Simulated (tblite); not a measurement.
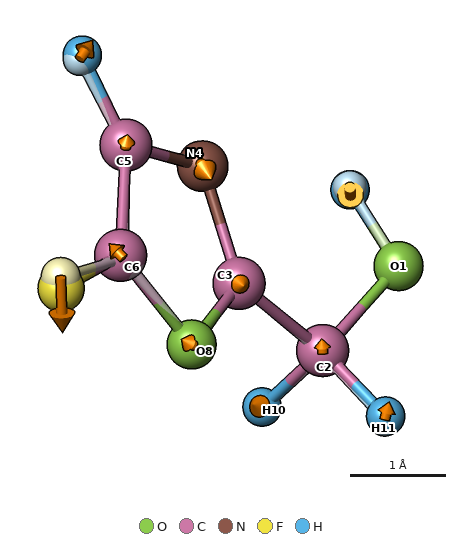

A relaxation of C4H4FNO2. The starting structure is drawn faded, the final one solid; orange arrows show the displacements, magnified 5 times. The two geometries are superimposed by the best rigid fit.

The picture is a ball-and-stick view, seen from a free direction.

Computed with GFN2-xTB geometry optimisation, gas phase (tblite). 

What did the optimiser do to the structure, and how much energy did it gain?

The atom that moves furthest after the best rigid fit is the F atom (0.13 Å). By element the largest moves are F 0.13 Å, H 0.12 Å, N 0.07 Å, C 0.05 Å, O 0.04 Å. Among the contacts that change: C–N 1.328 → 1.294 Å, C–F 1.342 → 1.320 Å, C–C 1.373 → 1.354 Å, C–O 1.414 → 1.397 Å. Bond angles that change, for instance: F–C–O 125.8° → 117.5°, C–C–F 125.9° → 132.6°, C–N–C 102.5° → 106.0°. Over 41 geometry steps the energy falls by 0.186 eV.

Timing: the GFN2-xTB geometry optimisation behind this (12 atoms in its input) took 0.29 s (wall time) on one thread of Intel Xeon at 2.7 GHz, with a peak memory of 0.18 GiB. The host was shared, so the time is rough.
